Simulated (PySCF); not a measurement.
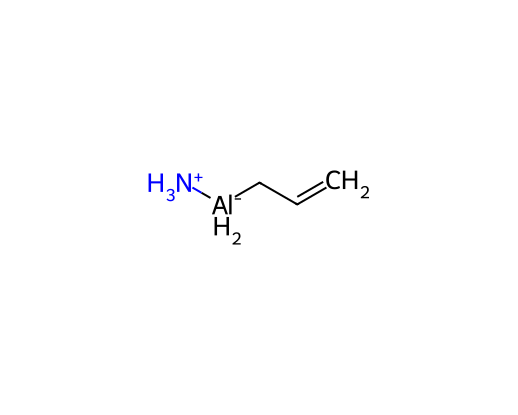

Structural formula above. The computed structure is the end point of a PBE0-D3(BJ)/def2-SVP optimisation. No frequency run is at hand to confirm it as a minimum.

What does the molecule look like in three dimensions?

Formula C3H10AlN. As SMILES it reads `C=C[CH2][AlH2-][NH3+]`. Among its groups: alkene. This geometry has C1 symmetry. Coordination: 2 C trigonal planar; 1 C tetrahedral; 1 Al tetrahedral; 1 N tetrahedral.

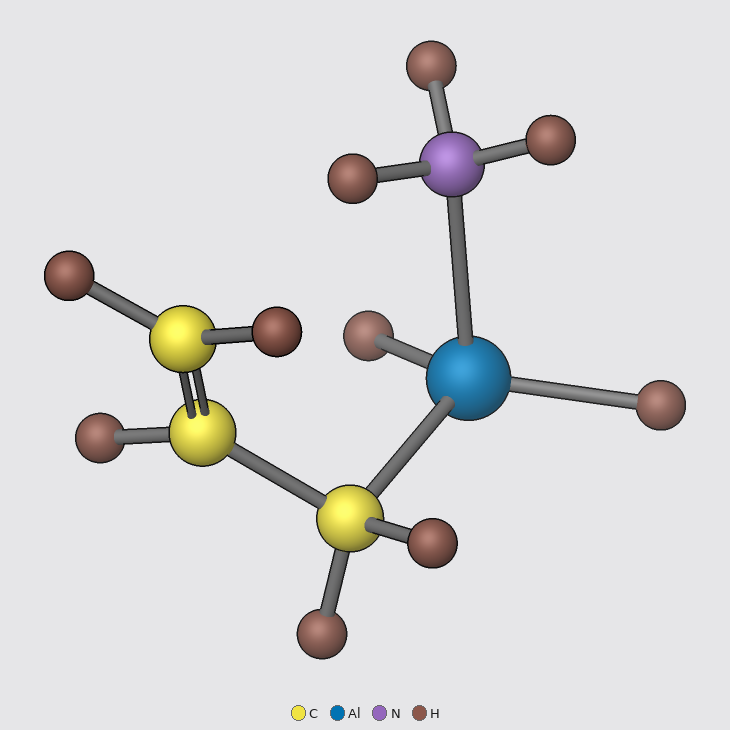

Run time: the PBE0-D3(BJ)/def2-SVP geometry optimisation behind this (15 atoms in its input) took 91 s of wall time on one thread of Arm Neoverse V1, with a peak memory of 0.53 GiB. The host was shared with other jobs, which can slow a run.
